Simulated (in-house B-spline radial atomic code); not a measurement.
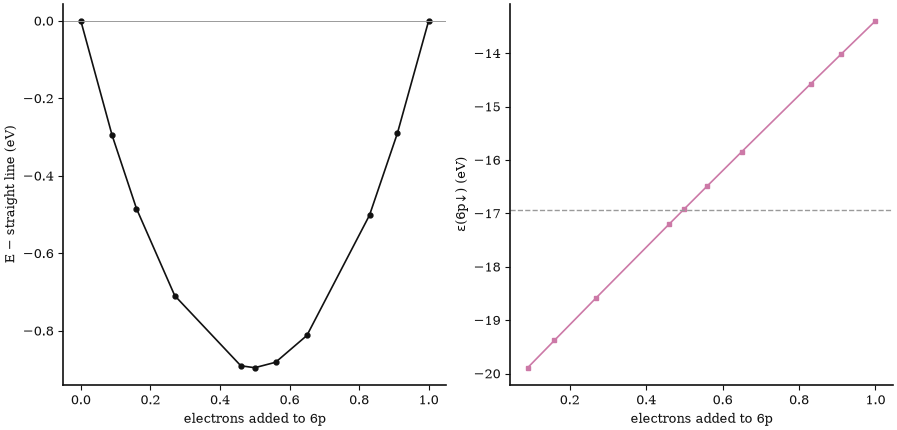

All numbers are computed, not measured: scalar-relativistic (spin-free one-electron X2C) PBE0, spin-polarised, spherical fractional occupations, Fermi nucleus, basis-set limit (an in-house B-spline radial code). The occupation of the 6p shell is varied from At²⁺ ([Xe] 4f14 5d10 6s2 6p3 (high spin)) to At⁺ ([Xe] 4f14 5d10 6s2 6p4 (high spin)), with spherical fractional occupations. The plot shows the total energy less the straight line between the end points, and the eigenvalue of 6p↓ (the dashed line is minus the energy to take the whole electron out).

Q: Describe the curve.

A: The curve is convex (below the straight line), with the largest deviation among the points computed, −0.90 eV, at 0.5. The end points differ by 16.9 eV, the energy to take the electron out. The eigenvalue, which is the slope of the energy (Janak's theorem), moves from −19.9 eV at 0.09 to −13.4 eV at 1; for a straight line it would stay constant, and a parabola would sag by an eighth of this change, scaled to a whole electron, 0.89 eV. Convexity is the mark of the delocalisation error, which puts fractional charges too low; for p, d and f shells the spherical spreading of the fraction adds to it. Exact exchange at spherical fractional occupations leaves self-interaction in partly filled shells, which adds to the curvature.

Run times: 11 timed runs behind this took 0.39 to 0.63 s of wall time each (median 0.45 s), on one thread (processor not recorded).
